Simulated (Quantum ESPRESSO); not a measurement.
# Near-edge structure at the O K edge of MgO (Periclase, Fm-3m), part 2 of 4

What does one-electron theory with a core hole give for the O K edge of MgO (Periclase, Fm-3m)?

Quantum ESPRESSO 7.5; X-ray absorption near-edge structure, plane-wave PAW PBE, one-electron final states by a Lanczos continued fraction.

So far. Step 2 (Ground state of the crystal): The mesh shows a gap of 4.71 eV, so the hole is first treated in a charged cell, without the excited electron. Step 3 (Spectrum without a core hole, O atom 2): Main maxima below 24 eV (height): 5.7 eV (1.61), 7.4 eV (4.03), 12.9 eV (1.35) and 17.6 eV (0.84). A K edge sees empty p states on the absorber.

The database entry behind the starting cell differs from later determinations by our own check (about 0.1 % long), so it need not match the best structure at ambient conditions.

## Step 6: The atom with a core hole

Level of this step: all-electron atom with a core hole and its PAW potential, PBE, scalar-relativistic (Quantum ESPRESSO).

The frozen core must hold the hole, so the absorber gets a data set of its own.

File O.pbe-n-kjpaw-1sch.ld1.in:

```
&input
   title='O', zed=8., rel=1, iswitch=3, dft='PBE',
   config='1s1 2s2 2p5'
/
&inputp
   file_pseudopw='O.pbe-n-kjpaw-1sch.UPF', author='',
   lpaw=.true.,
   pseudotype=3,
   lloc=-1,
   rcloc=1.1,
   which_augfun='PSQ',
   rmatch_augfun_nc=.true.,
   nlcc=.true.,
   new_core_ps=.true.,
   rcore=0.7,
   tm=.true.,
   zval=7,
   lgipaw_reconstruction=.true., use_paw_as_gipaw=.true.
/
4
2S  1  0  2.00  0.00  1.00  1.30  0.0
2S  1  0  0.00  1.00  1.00  1.30  0.0
2P  2  1  5.00  0.00  0.90  1.35  0.0
2P  2  1  0.00  0.05  0.90  1.35  0.0
```

Command:

```sh
$ ld1.x < O.pbe-n-kjpaw-1sch.ld1.in > O.pbe-n-kjpaw-1sch.ld1.out
```

Log:

```text
     [... banner and references ...]
PAW data will be used for GIPAW calculation
     --------------------------- All-electron run ----------------------------

     O
     scalar relativistic calculation

     atomic number is  8.00
     dft =PBE   lsd =0 sic =0 latt =0  beta=0.20 tr2=1.0E-14
     Exchange-correlation= PBE
                           (   1   4   3   4   0   0   0)
     mesh =1095 r(mesh) =  99.04343 a.u. xmin = -7.00 dx = 0.01250
     1 Ry =  13.60569312 eV, c = 137.03599908

     n l     nl                  e(Ry)          e(Ha)          e(eV)
     1 0     1S 1( 1.00)       -42.2555       -21.1277      -574.9151
     2 0     2S 1( 2.00)        -1.9484        -0.9742       -26.5092
     2 1     2P 1( 5.00)        -0.8534        -0.4267       -11.6109

     final scf error:  8.9E-15 reached in  28 iterations

     Etot =    -110.691273 Ry,     -55.345636 Ha,   -1506.031488 eV

     Ekin =     110.377054 Ry,      55.188527 Ha,    1501.756329 eV
     Encl =    -271.747232 Ry,    -135.873616 Ha,   -3697.309445 eV
     Eh   =      64.143532 Ry,      32.071766 Ha,     872.717207 eV
     Exc  =     -13.464627 Ry,      -6.732313 Ha,    -183.195579 eV

     normalization and overlap integrals

     s(1S/1S) =  1.000000  <r> =   0.1922  <r2> =    0.0497  r(max) =   0.1266
     s(1S/2S) = -0.000243
     s(2S/2S) =  1.000000  <r> =   1.0648  <r2> =    1.3830  r(max) =   0.8151
     s(2P/2P) =  1.000000  <r> =   1.0977  <r2> =    1.6069  r(max) =   0.7104

     ------------------------ End of All-electron run ------------------------

     --------------------- Generating PAW atomic setup --------------------

      Generating local potential from pseudized AE potential:
      Matching radius rcloc =   1.1000

[...]
(   1   4   3   4   0   0   0)
     mesh =1095 r(mesh) =  99.04343 a.u. xmin = -7.00 dx = 0.01250
     1 Ry =  13.60569312 eV, c = 137.03599908

     n l     nl                  e(Ry)          e(Ha)          e(eV)
[...]
final scf error:  8.9E-15 reached in  28 iterations

     Etot =    -110.691273 Ry,     -55.345636 Ha,   -1506.031488 eV

     Ekin =     110.377054 Ry,      55.188527 Ha,    1501.756329 eV
     Encl =    -271.747232 Ry,    -135.873616 Ha,   -3697.309445 eV
     Eh   =      64.143532 Ry,      32.071766 Ha,     872.717207 eV
     Exc  =     -13.464627 Ry,      -6.732313 Ha,    -183.195579 eV

     normalization and overlap integrals

     s(1S/1S) =  1.000000  <r> =   0.1922  <r2> =    0.0497  r(max) =   0.1266
     s(1S/2S) = -0.000243
     s(2S/2S) =  1.000000  <r> =   1.0648  <r2> =    1.3830  r(max) =   0.8151
     s(2P/2P) =  1.000000  <r> =   1.0977  <r2> =    1.6069  r(max) =   0.7104

     ------------------------ End of All-electron run ------------------------

     ---------------------- Testing the pseudopotential ----------------------

     O
     scalar relativistic calculation

     atomic number is  8.00   valence charge is  7.00
     dft = SLA  PW   PBX  PBC   lsd =0 sic =0 latt =0  beta=0.20 tr2=1.0E-14
     mesh =1095 r(mesh) =  99.04343 xmin = -7.00 dx = 0.01250

     n l     nl             e AE (Ry)        e PS (Ry)    De AE-PS (Ry)
     1 0     2S   1( 2.00)       -1.94839       -1.94839        0.00000
     2 1     2P   1( 5.00)       -0.85338       -0.85339        0.00001

     eps = 6.1E-18  iter =  4

     Etot =    -110.691273 Ry,     -55.345636 Ha,   -1506.031488 eV
     Etotps =   -51.563652 Ry,     -25.781826 Ha,    -701.559225 eV

     Ekin =      48.398334 Ry,      24.199167 Ha,     658.492884 eV
     Encl =    -128.343327 Ry,     -64.171663 Ha,   -1746.199920 eV
     Ehrt =      41.845963 Ry,      20.922981 Ha,     569.343330 eV
     Ecxc =     -13.464622 Ry,      -6.732311 Ha,    -183.195520 eV
     (Ecc =      -0.076871 Ry,      -0.038436 Ha,      -1.045890 eV)

     ---------------------- End of pseudopotential test ----------------------
```

Run time: 1.4 s. Hardware: 1 MPI rank of AMD EPYC 7571, shared host; peak memory 0.12 GiB.

Removing the core electron and adding it to the valence shell costs the free atom 534.9 eV.

## Step 7: Supercell with FCH, O atom 2

The holes are 6.0 Å apart. The excited electron is left out and a uniform background balances the charge.

File scf.in:

```
&control
   calculation='scf', prefix='x', pseudo_dir='../pp', outdir='tmp', tprnfor=.true.
/
&system
   ibrav=0, nat=16, ntyp=3, nbnd=68
   ecutwfc=58, ecutrho=430
   occupations='fixed'
   tot_charge=1
/
&electrons
   conv_thr=1.6e-07, electron_maxstep=120
   mixing_beta=0.5
/
ATOMIC_SPECIES
Mg 1.0 Mg.pbe-spnl-kjpaw.UPF
Oh 1.0 O.pbe-n-kjpaw-1sch.UPF
O 1.0 O.pbe-n-kjpaw.UPF
CELL_PARAMETERS angstrom
  0.00000000 4.21700000 4.21700000
  4.21700000 0.00000000 4.21700000
  4.21700000 4.21700000 0.00000000
ATOMIC_POSITIONS crystal
Mg   0.00000000 0.00000000 0.00000000
Mg   0.00000000 0.00000000 0.50000000
Mg   0.00000000 0.50000000 0.00000000
Mg   0.50000000 0.00000000 0.00000000
Mg   0.00000000 0.50000000 0.50000000
Mg   0.50000000 0.00000000 0.50000000
Mg   0.50000000 0.50000000 0.00000000
Mg   0.50000000 0.50000000 0.50000000
Oh   0.25000000 0.25000000 0.25000000
O    0.25000000 0.25000000 0.75000000
O    0.25000000 0.75000000 0.25000000
O    0.75000000 0.25000000 0.25000000
O    0.25000000 0.75000000 0.75000000
O    0.75000000 0.25000000 0.75000000
O    0.75000000 0.75000000 0.25000000
O    0.75000000 0.75000000 0.75000000
K_POINTS automatic
4 4 4 0 0 0
```

Command:

```sh
$ OMP_NUM_THREADS=1 mpirun --oversubscribe --bind-to none -np 8 pw.x -nk 8 -in scf.in > scf.out
```

Log:

```text
     [... banner and references ...]
[banner, memory and clock lines left out]
using ibrav=0 with symmetry is DISCOURAGED, use correct ibrav instead

     G-vector sticks info

     bravais-lattice index     =            0
     lattice parameter (alat)  =      11.2698  a.u.
     unit-cell volume          =    1012.1326 (a.u.)^3
     number of atoms/cell      =           16
     number of atomic types    =            3
     number of electrons       =       128.00
     number of Kohn-Sham states=           68
     kinetic-energy cutoff     =      58.0000  Ry
     charge density cutoff     =     430.0000  Ry
     scf convergence threshold =      1.6E-07
     mixing beta               =       0.5000
     number of iterations used =            8  plain     mixing
     Exchange-correlation= SLA  PW   PBX  PBC
                           (   1   4   3   4   0   0   0)

     celldm(1)=  11.269833  celldm(2)=   0.000000  celldm(3)=   0.000000
     celldm(4)=   0.000000  celldm(5)=   0.000000  celldm(6)=   0.000000

     crystal axes: (cart. coord. in units of alat)
               a(1) = (   0.000000   0.707107   0.707107 )
               a(2) = (   0.707107   0.000000   0.707107 )
               a(3) = (   0.707107   0.707107   0.000000 )

     reciprocal axes: (cart. coord. in units 2 pi/alat)
               b(1) = ( -0.707107  0.707107  0.707107 )
               b(2) = (  0.707107 -0.707107  0.707107 )
               b(3) = (  0.707107  0.707107 -0.707107 )

     PseudoPot. #1 for Mg:     Pseudo is Projector augmented-wave + core cor, Zval = 10.0

     ../pp/O.pbe-n-kjpaw-1sch.UPF
     Pseudo is Projector augmented-wave + core cor, Zval =  7.0
     Shape of augmentation charge: PSQ
[...]
total energy              =   -1477.42975011 Ry
     estimated scf accuracy    <       0.00000061 Ry

     iteration # 13     ecut=    58.00 Ry     beta= 0.50
     Davidson diagonalization with overlap
     ethr =  4.76E-10,  avg # of iterations =  2.0

     End of self-consistent calculation

          k = 0.0000 0.0000 0.0000 (  7631 PWs)   bands (ev):

   -64.6232 -64.6174 -64.6174 -64.6174 -64.6145 -64.6145 -63.9342 -63.9342
   -31.4782 -31.4296 -31.4296 -31.4296 -31.3974 -31.3974 -31.3711 -31.3711
   -31.3711 -31.3387 -31.3387 -31.3387 -31.3382 -31.3382 -31.3382 -31.3186
[...]
4.7483   4.7483   6.6015   6.6015   6.6015   7.1620   7.1620   7.1620
     7.3200   7.3200   7.3200   7.3996   7.3996   8.0274   8.0274   8.0274
    12.0629  15.2814  15.7287  15.7287

     [... bands of 7 further k-points ...]

     highest occupied, lowest unoccupied level (ev):     8.0274   12.0629

!    total energy              =   -1477.42975002 Ry
     total all-electron energy =     -4372.647751 Ry
     estimated scf accuracy    <       0.00000015 Ry

     The total energy is the sum of the following terms:
     one-electron contribution =    -716.19853188 Ry
     hartree contribution      =     400.65414635 Ry
     xc contribution           =    -203.63257153 Ry
     ewald contribution        =    -767.17255204 Ry
     one-center paw contrib.   =    -191.08024091 Ry

     convergence has been achieved in  13 iterations

     Forces acting on atoms (cartesian axes, Ry/au):

     atom    1 type  1   force =    -0.00000000    0.00000000    0.00000000
     atom    2 type  1   force =    -0.00000000    0.00000000   -0.07939994
     atom    3 type  1   force =    -0.00000000   -0.07939994    0.00000000
[...]
atom   15 type  3   force =     0.00000000    0.00000000   -0.00000000
     atom   16 type  3   force =    -0.00000000    0.00000000    0.00000000

     Total force =     0.194489     Total SCF correction =     0.000082

     XML data file, charge density, pseudopotentials, collected wavefunctions
```

The job ended after 67 s (8 MPI ranks; peak memory 0.21 GiB).

Energy with the hole: -59492.903 eV, cores included.

## Step 8: Spectrum with FCH, O atom 2

The Lanczos recursion gives the spectrum without computing empty bands; each polarisation needs a run of its own on the full k mesh. xe0 is set between filled and empty states, and states below it are cut. The file of filecore holds the core orbital, taken from the hole-free data set.

File xspectra.in:

```
&input_xspectra
   calculation='xanes_dipole', edge='K'
   prefix='x', outdir='tmp', xiabs=2, xe0=10.0451
   xonly_plot=.false., x_save_file='xanes.sav'
   xniter=3000, xcheck_conv=20, xerror=0.005
   xcoordcrys=.false., xepsilon(1)=1, xepsilon(2)=0, xepsilon(3)=0
/
&plot
   xnepoint=413, xemin=-10, xemax=45, terminator=.true., cut_occ_states=.true.
   xgamma=0.4
/
&pseudos
   filecore='../O.wfc'
/
&cut_occ
   cut_desmooth=0.1, cut_stepl=0.05, cut_stepu=0.05, cut_ierror=1e-5
/
5 5 5 0 0 0
```

Command:

```sh
$ OMP_NUM_THREADS=1 mpirun --oversubscribe --bind-to none -np 8 xspectra.x -nk 8 -in xspectra.in > xspectra.out
```

Log:

```text
     [... banner and references ...]
Reading input_file

     calculation: xanes_dipole

     xepsilon  [cartesian coordinates]:   1.000000   0.000000   0.000000

     xonly_plot: FALSE
        => complete calculation: Lanczos + spectrum plot

     filecore (core-wavefunction file): ../O.wfc

     main plot parameters:
        cut_occ_states: TRUE
        gamma_mode:  constant
        -> using xgamma [eV]:  0.40
        xemin [eV]: -10.00
        xemax [eV]:  45.00
        xnepoint:  413
        xe0 [eV]:  10.045100 (energy zero read in input file)

     WARNING: variable ef_r is obsolete

                      Reading SCF save directory: x.save

     tmp/x.save/

     Exchange-correlation= PBE
                           (   1   4   3   4   0   0   0)

     G-vector sticks info

                           Getting the Fermi energy

     From SCF save directory:
        ehomo [eV]:    8.0274 (highest occupied level)
        elumo [eV]:   12.0629 (lowest occupied level)
        ef    [eV]:    8.0274

     -> ef (in eV) will be written in x_save_file

                           Energy zero of the spectrum

     -> ef will NOT be used as energy zero of the spectrum
       (because xe0 read in input file)

     G-vector sticks info

     bravais-lattice index     =            0
     lattice parameter (alat)  =      11.2698  a.u.
     unit-cell volume          =    1012.1326 (a.u.)^3
     number of atoms/cell      =           16
     number of atomic types    =            3
     number of electrons       =       128.00
     number of Kohn-Sham states=           68
     kinetic-energy cutoff     =      58.0000  Ry
     charge density cutoff     =     430.0000  Ry
     Exchange-correlation= PBE
                           (   1   4   3   4   0   0   0)

     celldm(1)=  11.269833  celldm(2)=   0.000000  celldm(3)=   0.000000
     celldm(4)=   0.000000  celldm(5)=   0.000000  celldm(6)=   0.000000

     crystal axes: (cart. coord. in units of alat)
               a(1) = (   0.000000   0.707107   0.707107 )
               a(2) = (   0.707107   0.000000   0.707107 )
               a(3) = (   0.707107   0.707107   0.000000 )

     reciprocal axes: (cart. coord. in units 2 pi/alat)
               b(1) = ( -0.707107  0.707107  0.707107 )
               b(2) = (  0.707107 -0.707107  0.707107 )
               b(3) = (  0.707107  0.707107 -0.707107 )

     PseudoPot. #1 for Mg:     Pseudo is Projector augmented-wave + core cor, Zval = 10.0

     ../pp/O.pbe-n-kjpaw-1sch.UPF
     Pseudo is Projector augmented-wave + core cor, Zval =  7.0
     Shape of augmentation charge: PSQ
     Using radial grid of 1095 points,  4 beta functions with:
                l(1) =   0
                l(2) =   0
                l(3) =   1
                l(4) =   1
     Q(r) pseudized with 0 coefficients

     ../pp/O.pbe-n-kjpaw.UPF
     Pseudo is Projector augmented-wave + core cor, Zval =  6.0
     Shape of augmentation charge: PSQ
     Using radial grid of 1095 points,  4 beta functions with:
                l(1) =   0
                l(2) =   0
                l(3) =   1
                l(4) =   1
     Q(r) pseudized with 0 coefficients

     atomic species   valence    mass     pseudopotential
     Mg               10.00     1.00000     Mg( 1.00)
     Oh                7.00     1.00000     O ( 1.00)
     O                 6.00     1.00000     O ( 1.00)

     48 Sym. Ops., with inversion, found

   Cartesian axes

     site n.     atom                  positions (alat units)
         1        Mg     tau(   1) = (   0.0000000   0.0000000   0.0000000  )
         2        Mg     tau(   2) = (   0.3535534   0.3535534   0.0000000  )
         3        Mg     tau(   3) = (   0.3535534   0.0000000   0.3535534  )
         4        Mg     tau(   4) = (   0.0000000   0.3535534   0.3535534  )
         5        Mg     tau(   5) = (   0.7071068   0.3535534   0.3535534  )
         6        Mg     tau(   6) = (   0.3535534   0.7071068   0.3535534  )
         7        Mg     tau(   7) = (   0.3535534   0.3535534   0.7071068  )
[...]
12        O      tau(  12) = (   0.3535534   0.7071068   0.7071068  )
        13        O      tau(  13) = (   1.0606602   0.7071068   0.7071068  )
        14        O      tau(  14) = (   0.7071068   1.0606602   0.7071068  )
        15        O      tau(  15) = (   0.7071068   0.7071068   1.0606602  )
        16        O      tau(  16) = (   1.0606602   1.0606602   1.0606602  )

     number of k points=   125

     Number of k-points >= 100: set verbosity='high' to print them.

     Dense  grid:   152341 G-vectors     FFT dimensions: (  80,  80,  80)

     Smooth grid:    60495 G-vectors     FFT dimensions: (  60,  60,  60)

     The potential is recalculated from file :
     tmp/x.save/charge-density

     Starting wfcs are   72 atomic wfcs
     Checking if some PAW data can be deallocated...

               Reading core wavefunction file for the absorbing atom

     ../O.wfc successfully read

                              Attributing the PAW radii
                     for the absorbing atom [units: Bohr radius]

        PAW proj 1: r_paw(l= 0)= 1.95  (1.5*r_cut)
        PAW proj 2: r_paw(l= 0)= 1.95  (1.5*r_cut)
        PAW proj 3: r_paw(l= 1)= 2.03  (1.5*r_cut)
        PAW proj 4: r_paw(l= 1)= 2.03  (1.5*r_cut)

        NB: The calculation will not necessary use all these r_paw values.
            - For a edge in the electric-dipole approximation,
              only the r_paw(l=1) values are used.
            - For a K edge in the electric-quadrupole approximation,
              only the r_paw(l=2) values are used.

            - For a L2 or L3 edge in the electric-quadrupole approximation,

              all projectors (s, p and d) are used.

                          Starting XANES calculation
                     in the electric dipole approximation

     Method of calculation based on the Lanczos recursion algorithm
        - STEP 1: Construction of a kpoint-dependent Lanczos basis,
          in which the Hamiltonian is tridiagonal (each 'iter'
          corresponds to the calculation of one more Lanczos vector)
        - STEP 2: Calculation of the cross-section as a continued fraction
          averaged over the k-points.

     ... Begin STEP 1 ...

        Radial transition matrix element(s) used in the calculation of the
        initial vector of the Lanczos basis (|tilde{phi}_abs> normalized)
        | For PAW proj. (l=1) #1: radial matrix element =   0.158955460
        | For PAW proj. (l=1) #2: radial matrix element =   0.203554481

NB: the    16 k-point are not all listed below because npool=  8
        |-------------------------------------------------------------
        ! k-point #     1:  ( 0.0000,  0.0000,  0.0000),  0.0160,   1
        |-------------------------------------------------------------
 okvan= T
        |   Norm of the initial Lanczos vector: 0.11010682E+00
        |   Estimated error at iter     20:   1.00555046
        |   Estimated error at iter     40:   1.07335771
        |   Estimated error at iter     60:   0.53671013
        |   Estimated error at iter     80:   0.28136539
        |   Estimated error at iter    100:   0.23501622
[...]
!   => CONVERGED at iter    160 with error=  0.00265388
        |-------------------------------------------------------------
        ! k-point #     2:  ( 0.1414,  0.1414, -0.1414),  0.0160,   1
        |-------------------------------------------------------------
 okvan= T
        |   Norm of the initial Lanczos vector: 0.11010437E+00
[...]
!   => CONVERGED at iter    700 with error=  0.00135310
        |-------------------------------------------------------------
     [... 13 further k-points ...]
        ! k-point #    16:  ( 0.4243, -0.4243,  0.4243),  0.0160,   1
        |-------------------------------------------------------------
 okvan= T
        |   Norm of the initial Lanczos vector: 0.11010272E+00
[...]
|   Estimated error at iter    760:   0.00937891
        |   Estimated error at iter    780:   0.00716913
        |   Estimated error at iter    800:   0.00698122
        !   => CONVERGED at iter    820 with error=  0.00442682

     Results of STEP 1 successfully written in x_save_file
     x_save_file name:
     ->  xanes.sav
     x_save_file version:  2

     ... End STEP 1 ...

     ... Begin STEP 2 ...

     The spectrum is calculated using the following parameters:
        xe0 [eV]:   10.0451
        the occupied states are elimintate from the spectrum
        xemin [eV]: -10.00
        xemax [eV]:  45.00
        xnepoint:  413
        constant broadening parameter [eV]:    0.400
        Core level energy [eV]:  -543.1
         (from electron binding energy of neutral atoms in X-ray data booklet)

     Cross-section successfully written in xanes.dat

     ... End STEP 2 ...

                                END JOB XSpectra
```

The job ended after 6.5 min (8 MPI ranks; peak memory 0.17 GiB; 52 min of CPU time).

The O K spectrum, O atom 2, full core hole (charged cell) (energy from the lowest empty level; intensity scaled to a mean of 1 over the first 20 eV; the points at xe0, where the cut of filled states can leave a spike, are interpolated):

```csv
E (eV),intensity
-2.0,0.04
-0.5,0.07
1.0,0.22
2.5,0.73
4.0,2.06
5.5,2.38
7.0,3.31
8.5,0.63
10.0,0.39
11.5,0.46
13.0,1.06
14.5,0.84
16.0,0.48
17.5,0.53
19.0,0.41
20.5,0.60
22.0,1.04
23.5,1.36
25.0,1.13
26.5,0.37
28.0,0.34
29.5,0.37
31.0,0.46
```

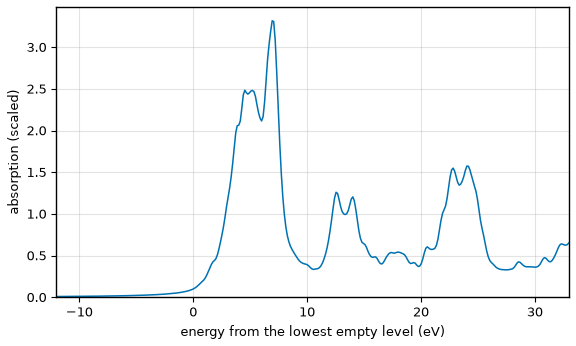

The O K edge, O atom 2, full core hole (charged cell): main maxima at 4.5, 6.9 and 22.8 eV.

Main maxima below 24 eV (height): 4.5 eV (2.48), 6.9 eV (3.32), 12.5 eV (1.26), 14.0 eV (1.20), 18.0 eV (0.54) and 22.8 eV (1.55). 

The hole costs E(hole) − E(ground) = 527.84 eV, and the lowest empty level of the hole cell lies at 12.06 eV, which puts the zero at 539.90 eV. One term is added: -8.91 eV, since the hole is spin-paired here and a spin-polarised one costs that much less in the free atom (computed apart). The photon energy is then 530.99 eV. The functional and the charged cell's background leave an error of a few eV in such absolute values.

(Continued in part 3 of 4.)

[Banner, clock and machine lines of the logs are left out without a mark of their own.]

[Logs are printed without paths, hosts, clocks, repeated set-up lines and the standing remarks that a program may print on its own settings, such as how far it seeks lower states.]

[Hosts, paths, dates, database ids (printed as entryN), source tags and the programs' standing remarks are cut or masked in the printed files.]

[Lists of maxima count a maximum above −3 eV only where it reaches 4 % of the highest in the window and stands out from its surroundings by 2 % of it (1.5 % where it reaches 55 %); shoulders and weaker maxima are passed over, and of the rest the first, up to two pre-edge ones and the few strongest are named.]
